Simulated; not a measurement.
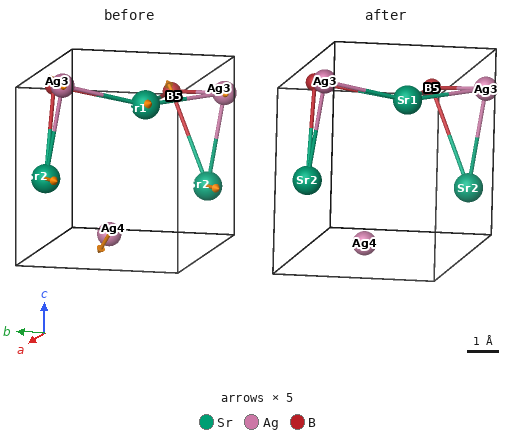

The structure of solid SrAgB (a generated structure, set up in Pm) (coarse preliminary run) before (left) and after (right) a relaxation, at one scale. The orange arrows give the displacements (the part carried along by the change of the cell is left out), magnified 5 times.

A ball-and-stick model of the cell of the calculation, seen from a free direction.

Method: DFT PBE, scalar-relativistic, plane waves, PAW.

Input file:
```yaml
crystal:
  lattice:
    - [4.0153375449, 0.0, 0.0]
    - [0.0, 5.906607947, 0.0]
    - [-1.35213168, 0.0, 5.6148754166]
  atoms:
    - { symbol: Sr, position: [0.1383727482, 0.5, 0.7377584798] }
    - { symbol: Sr, position: [0.4721926229, 0.0, 0.3747354254] }
    - { symbol: Ag, position: [0.1747618685, 0.0, 0.8322323522] }
    - { symbol: Ag, position: [0.7811571185, 0.5, 0.150685502] }
    - { symbol: B, position: [0.7166542034, 0.1363033289, 0.95321602] }
    - { symbol: B, position: [0.7166542034, 0.8636966711, 0.95321602] }
basis:
  ecutwfc: 420
kpoints:
  mp_grid: { grid: [4, 4, 4] }
hamiltonian:
  xc: pbe
scf:
  occupations: { method: gaussian, width: 0.1 }
  lower_state_search: "off"
output:
  forces: true
  stress: true
  eigenvalues: true
relax:
  adjacent_minimum: "off"
  f_tol: 0.04
  max_steps: 70
  cell: { stress_tol: 0.4 }
```

Run as
```bash
dft run input.yaml --threads 1 --pin off --max-ram 2560MiB --backend cpu --events-out ev --progress --plain --runs-dir out
```

Summarise the run.

The largest move relative to the cell is that of Ag4, 0.19 Å along [3 0 −1]. Largest moves by element: Ag 0.19 Å, Sr 0.16 Å, B 0.10 Å. Cell: a 4.015 → 4.138 Å (+3.1 %), b 5.907 → 5.878 Å (−0.5 %), c 5.775 → 6.003 Å (+3.9 %), β 103.5° → 110.1°. Volume +3.0 %. Among the contacts that change: Sr2–B5 3.510 → 3.129 Å, Sr2–Ag3 3.144 → 3.340 Å, Sr2–B5 (another image) 2.942 → 3.127 Å, Sr2–B5 (another image) 3.352 → 3.527 Å. Bond angles that change, for instance: Sr1–Ag4–Sr1 149.9° → 137.9°, Sr1–Ag4–Sr1 128.3° → 137.8°, Ag3–Sr2–B5 105.5° → 98.2°. The space group (tolerance 0.01 Å) goes from Pm (No. 6) to Amm2 (No. 38). After 5 accepted moves (6 points after the start) the energy has fallen by 24.7 meV per atom. Largest force component: 0.33 eV/Å at the start, 0.011 eV/Å at the end. Pressure: 1.94 GPa at the start and 0.03 GPa at the end. At 1 point the geometry stayed and the basis and grid were re-selected for the new cell (energy shift of 0.4 meV per atom at most each time).

Limits of the set-up: the k-point mesh is coarse for a cell with partly filled bands.

The PBE cell relaxation behind this (6 atoms in its input) took 99 s of wall time on one thread of Intel Xeon Platinum 8259CL (Skylake/Cascade Lake), with a peak memory of 0.49 GiB. The host was shared, so the time is rough. The program was a development build.
